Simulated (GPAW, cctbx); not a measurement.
# How the cutoff changes the density of ZrO₂

ZrO₂ (space group P2₁/c, No. 14), a = 5.170 Å, b = 5.242 Å, c = 5.353 Å and β = 99.6°. Three structure factors of the conventional cell, by PBE in GPAW, with cutoffs from 300 eV to 750 eV on a 4 × 4 × 4 mesh. The cell and the atoms were relaxed with PBE first.

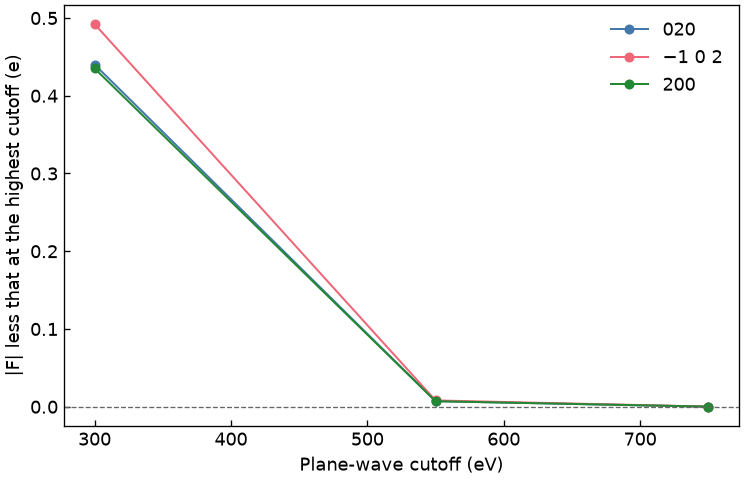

At 300 eV the worst of the three is off by 0.492 e from the last run. From 550 eV on, all three stay within 0.01 e of it. Bonding changes these structure factors by 2.56, 2.53 and 2.38 e.

Unless a measurement is named, the values are calculated.

Measured cost of the runs behind these results (ZrO2), on shared hosts:

| program | run | level | atoms | k-mesh | cutoff | hardware | runs | wall time |
| --- | --- | --- | --- | --- | --- | --- | --- | --- |
| GPAW | SCF and density | PBE | 12 | 4×4×4 | 550 eV | 8 MPI ranks of Arm Neoverse N1 | 1 | 2.5 min |
| cctbx | structure factors | – | – | – | – | 1 thread of Arm Neoverse N1 | 3 | 0.4 to 0.52 s each |
| GPAW | SCF and density | PBE | 12 | 4×4×4 | 300 eV | 8 MPI ranks of Arm Neoverse N1 | 1 | 35 s |
| GPAW | SCF and density | PBE | 12 | 4×4×4 | 750 eV | 8 MPI ranks of Arm Neoverse N1 | 1 | 1.8 min |

Each time is that of one step. Some steps read the files of earlier runs, which need not all be listed here.
